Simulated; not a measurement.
# C2H8GeO2 (SMILES C[O][GeH2][CH2]O): what the fields show

Input file:

```
crystal:
  periodic: [false, false, false]
  atoms:
    - { symbol: C, position_ang: [-1.8713, -0.2304, 0.3154] }
    - { symbol: O, position_ang: [-1.1443, -0.6858, -0.7535] }
    - { symbol: Ge, position_ang: [0.484, -0.9888, -0.1308] }
    - { symbol: C, position_ang: [1.5671, 0.7013, 0.0309] }
    - { symbol: O, position_ang: [1.5373, 1.327, -1.225] }
    - { symbol: H, position_ang: [-1.5158, 0.7948, 0.6817] }
    - { symbol: H, position_ang: [-1.9773, -0.9273, 1.1304] }
    - { symbol: H, position_ang: [-2.9053, 0.0264, -0.0821] }
    - { symbol: H, position_ang: [1.2749, -1.904, -1.0581] }
    - { symbol: H, position_ang: [0.4506, -1.6777, 1.2944] }
    - { symbol: H, position_ang: [1.0004, 1.3414, 0.818] }
    - { symbol: H, position_ang: [2.5484, 0.4791, 0.381] }
    - { symbol: H, position_ang: [0.5718, 1.7094, -1.3877] }
basis:
  gaussian: { orbitals: def2-SVP }
hamiltonian:
  xc: pbe0
  dispersion: d4
relax:
  f_tol: 0.015
  max_steps: 40
output:
  orbitals: {}
```

Launched as:

```sh
dft run input.yaml --threads 2 --pin off --max-ram 3072MiB --backend cpu --events-out ev --progress --plain --runs-dir out
```

The fields are those of the relaxed geometry.

Method: RKS PBE0-D4/def2-SVP.

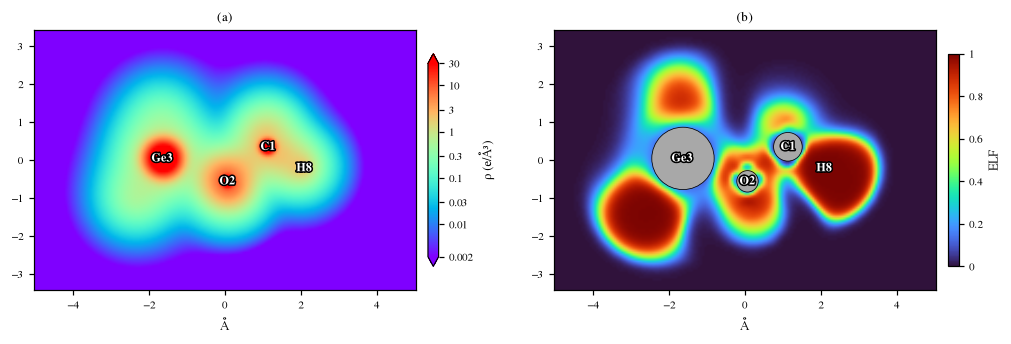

Figure 1. (a) total electron density; (b) ELF on the plane of atoms C1, O2 and Ge3. Grey discs cover the atomic cores in the ELF map.

> Describe what can be read from this map.

- The section cuts through C, O, Ge and H sites.
- C–O (1.40 Å): ρ at the midpoint is about 2.1 e/Å³, with its minimum of 1.8 e/Å³ about 0.5 Å from C; the ELF peaks at about 0.90 between the atoms (a shared but strongly polarised pair).
- Ge–O (1.80 Å): ρ at the midpoint is about 0.9 e/Å³; the ELF peaks at about 0.85 in the valence shell of O, 0.6 Å from its nucleus, and is about 0.35 at the midpoint.
- C–H (1.10 Å): the density is about 2 e/Å³ at the midpoint; the ELF climbs to about 1 towards the hydrogen, as it does in any bond to H; a covalent bond by its length.
- The ELF also peaks beside O2, away from the bonds: lone-pair regions.

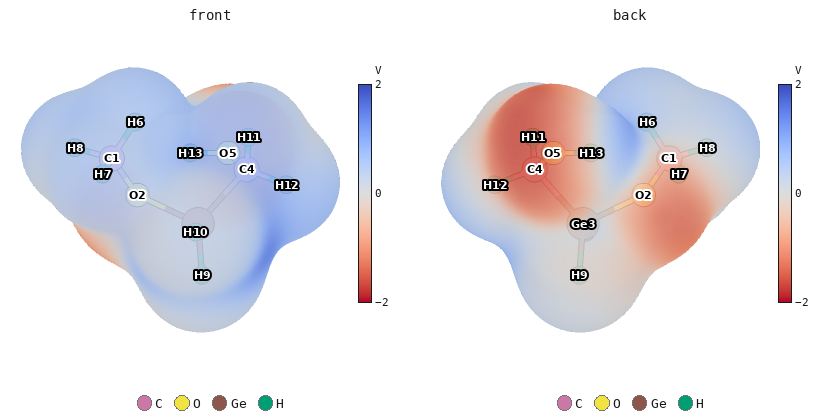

Figure 2. The electrostatic potential painted on the density surface at 0.001 e/bohr³, seen from the front and from behind; red is negative and blue positive.

> Describe the electrostatic potential map.

The most negative region (about −1.5 V) lies over O5, the most positive (about +1.3 V) over Ge3. O5 is a likely acceptor of a hydrogen bond.

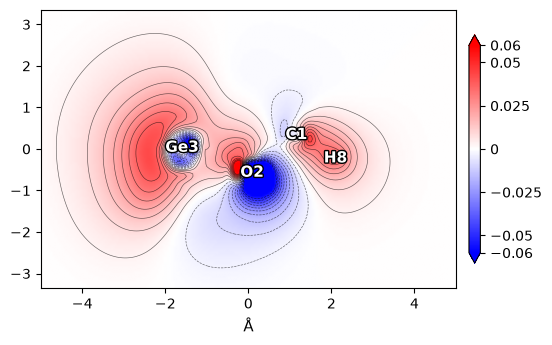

Figure 3. The HOMO−1 on the plane of atoms O2, C1 and H8 (values in Å⁻³ᐟ²; the overall sign is arbitrary).

> Where does this orbital lie, and at what energy?

By Hirshfeld shares it lies mainly on O2 (about 50 %), O5 (about 15 %), C1 (about 10 %) and H6 (about 5 %). Its energy is −8.05 eV.

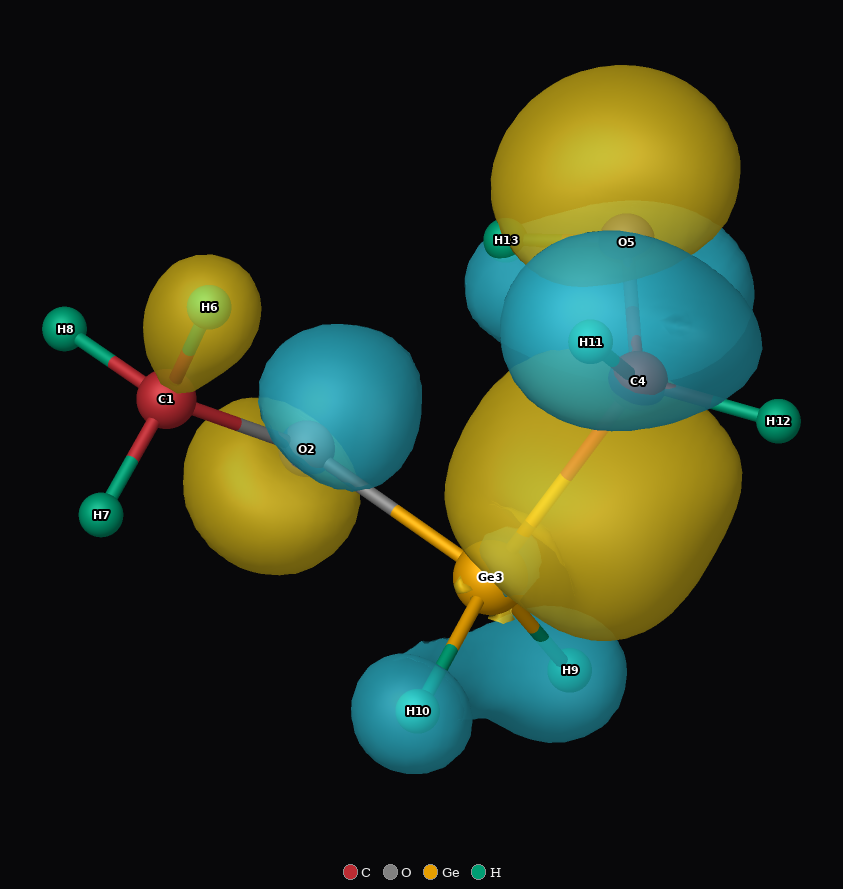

Figure 4. The HOMO at ±0.1 Å⁻³ᐟ² (yellow and cyan are the two phases), seen at a tilt.

> Describe this orbital and give its energy.

Its weight (Hirshfeld) is mainly on O5 (about 40 %), C4 (about 20 %), Ge3 (about 15 %), O2 (about 10 %) and H11 (about 5 %). Its energy is −7.21 eV.

The PBE0-D4/def2-SVP relaxation behind this (13 atoms in its input) took 40 s of wall time on 2 threads of Arm Neoverse V2, with a peak memory of 0.33 GiB. The host was shared, and the program was a development build.
